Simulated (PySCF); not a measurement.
## Run report: C₄H₈O₂, NMR shielding calculation

System: C₄H₈O₂ (1,4-dioxane).
Method: GIAO PBE0/pcSseg-1 NMR shielding, non-relativistic, gas phase (PySCF 2.14.0).

The geometry comes from this level: GFN2-xTB. Figures and captions count atoms from 1; the log counts them from 0 in places.

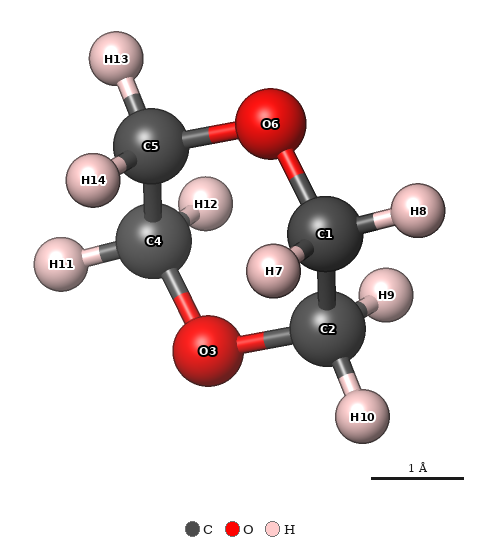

**Figure 1.** The structure (ball-and-stick view, seen at a tilt; atoms are numbered from 1 in the order of the input). Bond lengths as drawn: C–C 1.53 Å, C–H 1.09 to 1.10 Å and C–O 1.41 Å.

Key numbers

```csv
quantity,value
outcome,converged
total energy,−307.276719 hartree
HOMO,−6.86 eV
LUMO,1.73 eV
dipole moment,0.00 D
"isotropic shielding, C",115.7 to 115.8 ppm
"isotropic shielding, O",295.5 ppm
"isotropic shielding, H",27.9 to 28.1 ppm
hardware,"1 CPU thread, shared host"
wall time,15 s
peak memory,0.71 GiB
```

Input
```
{"job": {"kind": "nmr", "xc": "PBE0", "basis": "pcSseg-1"}, "charge": 0, "multiplicity": 1}
C      0.069752     1.385420     0.079957
C      1.280541     0.467399     0.266832
O      0.879066    -0.789377     0.770095
C     -0.070028    -1.385798    -0.088662
C     -1.280992    -0.467638    -0.273229
O     -0.879591     0.788554    -0.778205
H     -0.389164     1.586841     1.060044
H      0.362452     2.325561    -0.388961
H      1.790554     0.335842    -0.699748
H      1.977178     0.883923     0.995399
H     -0.361412    -2.327123     0.378890
H      0.388284    -1.585046    -1.069460
H     -1.979492    -0.884374    -0.999891
H     -1.787826    -0.334657     0.694903
```

The first line tells a small driver script what to run in PySCF; the rest is the geometry in Å.

Command:
```bash
OMP_NUM_THREADS=1 python <driver script> task.json out
```

The program's output
```
coarse grid: 11480 points
cycle   1  E = -307.1315022434  dE =  8.467e-01  |g| = 6.942e-01  |ddm| = 3.193e+00
cycle   2  E = -307.0311199234  dE =  1.004e-01  |g| = 1.030e+00  |ddm| = 1.308e+00
cycle   3  E = -307.2173545784  dE = -1.862e-01  |g| = 7.182e-02  |ddm| = 8.425e-01
cycle   4  E = -307.2182637246  dE = -9.091e-04  |g| = 1.922e-02  |ddm| = 5.162e-02
cycle   5  E = -307.2183435497  dE = -7.983e-05  |g| = 7.798e-03  |ddm| = 2.065e-02
cycle   6  E = -307.2183567761  dE = -1.323e-05  |g| = 6.187e-04  |ddm| = 6.950e-03
cycle   7  E = -307.2183568683  dE = -9.224e-08  |g| = 4.416e-05  |ddm| = 6.248e-04
final grid: 110224 points
cycle   8  E = -307.2766815557  dE = -2.139e-05  |g| = 1.431e-02  |ddm| = 2.261e-02
cycle   9  E = -307.2766362015  dE =  4.535e-05  |g| = 2.163e-02  |ddm| = 1.932e-02
cycle  10  E = -307.2767183746  dE = -8.217e-05  |g| = 1.145e-03  |ddm| = 1.207e-02
cycle  11  E = -307.2767186672  dE = -2.926e-07  |g| = 1.840e-04  |ddm| = 1.162e-03
cycle  12  E = -307.2767186740  dE = -6.859e-09  |g| = 2.719e-05  |ddm| = 1.695e-04
cycle  13  E = -307.2767186742  dE = -1.355e-10  |g| = 5.069e-06  |ddm| = 2.790e-05
```

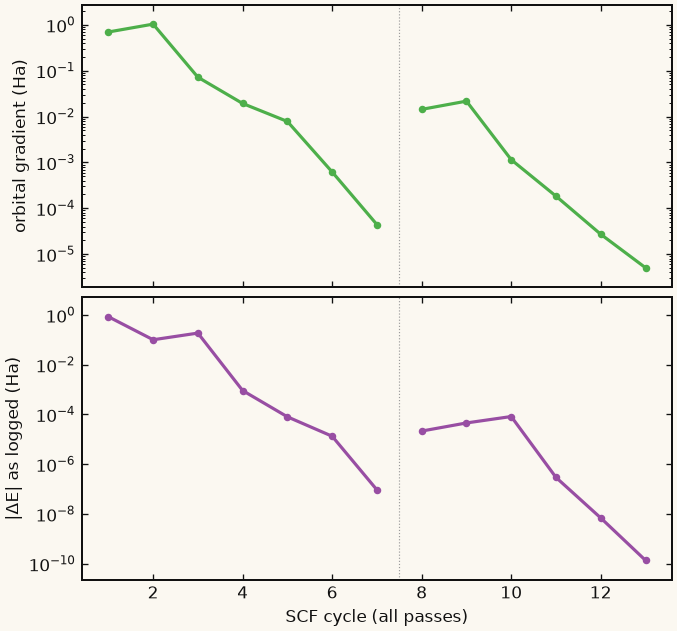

**Figure 2.** Convergence of the self-consistent field: orbital gradient and size of the energy change against the SCF cycle. The dotted line marks the change from a coarse to the final integration grid. The first 7 cycles use a coarse grid, the final grid takes over at cycle 8, and the field converges after 13 cycles in all.

```
converged SCF energy = -307.2767186742

GIAO shielding tensors (ppm)
atom      isotropic    diamagn.    paramagn.     s11        s22        s33       span
  0 C      115.779     246.065    -130.286     94.589    106.287    146.461     51.872
  1 C      115.789     246.057    -130.268     94.601    106.297    146.469     51.868
  2 O      295.525     395.422     -99.897    241.996    304.577    340.001     98.005
  3 C      115.760     246.068    -130.308     94.590    106.331    146.359     51.769
  4 C      115.736     246.077    -130.341     94.568    106.307    146.332     51.764
  5 O      295.495     395.413     -99.919    242.010    304.484    339.990     97.981
  6 H       27.921      29.882      -1.961     23.495     27.231     33.038      9.543
  7 H       28.085      29.168      -1.082     24.371     26.726     33.158      8.788
  8 H       27.922      29.878      -1.956     23.498     27.228     33.038      9.540
  9 H       28.084      29.170      -1.086     24.370     26.724     33.157      8.787
 10 H       28.083      29.171      -1.088     24.364     26.727     33.157      8.793
 11 H       27.924      29.879      -1.956     23.508     27.227     33.036      9.527
 12 H       28.083      29.167      -1.084     24.365     26.727     33.155      8.790
 13 H       27.923      29.885      -1.962     23.506     27.228     33.034      9.529
```

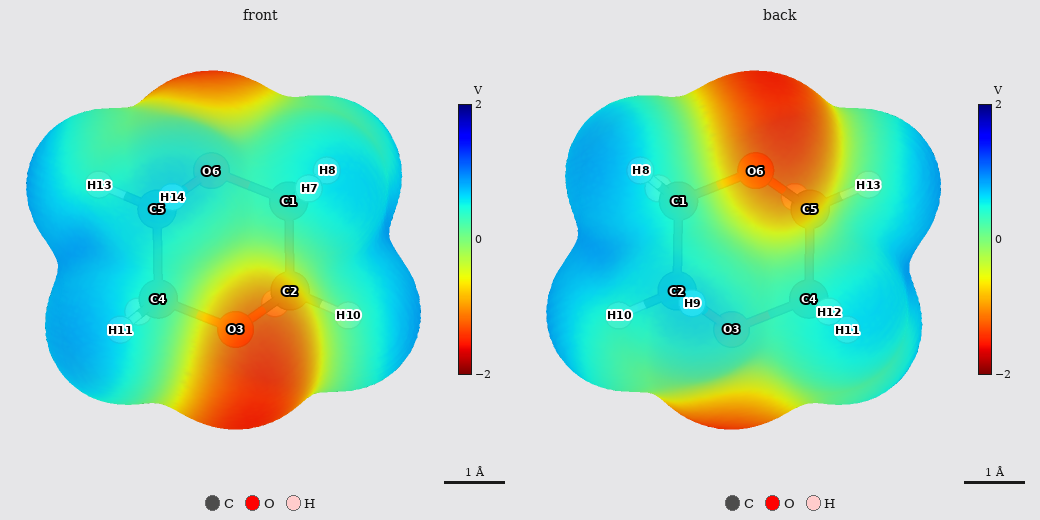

**Figure 3.** The molecular electrostatic potential painted on the density surface at 0.002 e/bohr³, seen at a tilt and from behind; the colour scale runs from red (negative) to blue (positive). Its dipole moment is zero.

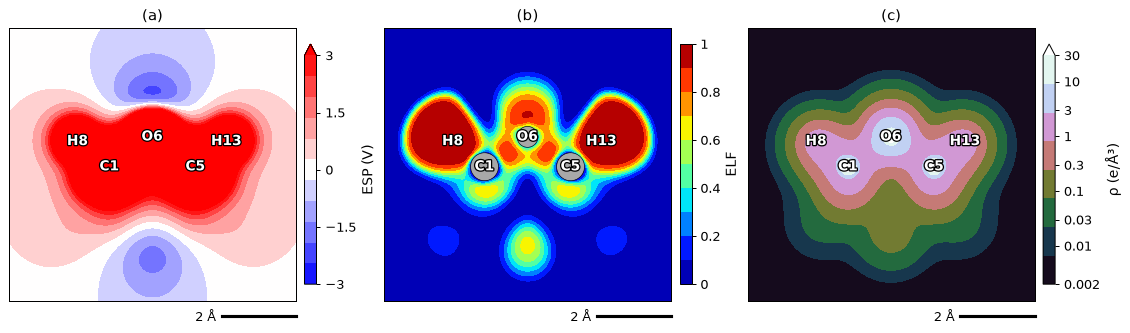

**Figure 4.** (a) electrostatic potential; (b) ELF; (c) electron density on the plane of atoms C1, O6 and C5. Grey discs, where drawn, cover atomic cores. The section cuts through C, O and H sites. C–O (1.41 Å): ρ at the midpoint is about 2.1 e/Å³, with its minimum of 1.8 e/Å³ about 0.5 Å from C; the ELF peaks at about 0.90 between the atoms (a shared but strongly polarised pair).

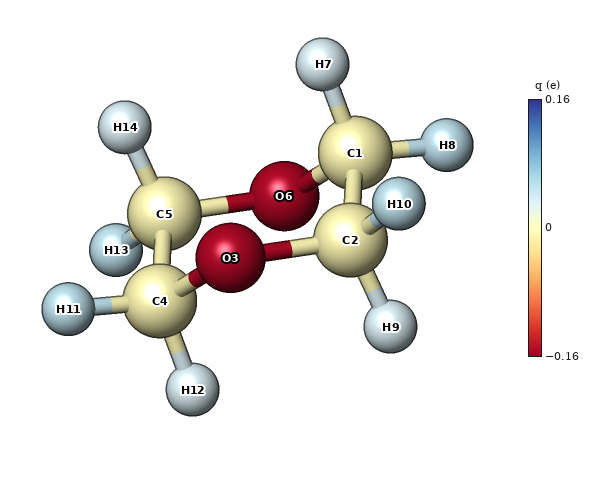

**Figure 5.** Hirshfeld charges, as the colour of each atom (ball-and-stick view, seen at a tilt; atoms are numbered from 1 in the order of the input). By element: C −0.01, O −0.15 and H +0.03 to +0.05 e.

Hardware used: one thread of Arm Neoverse V2. The machine was shared with other jobs.
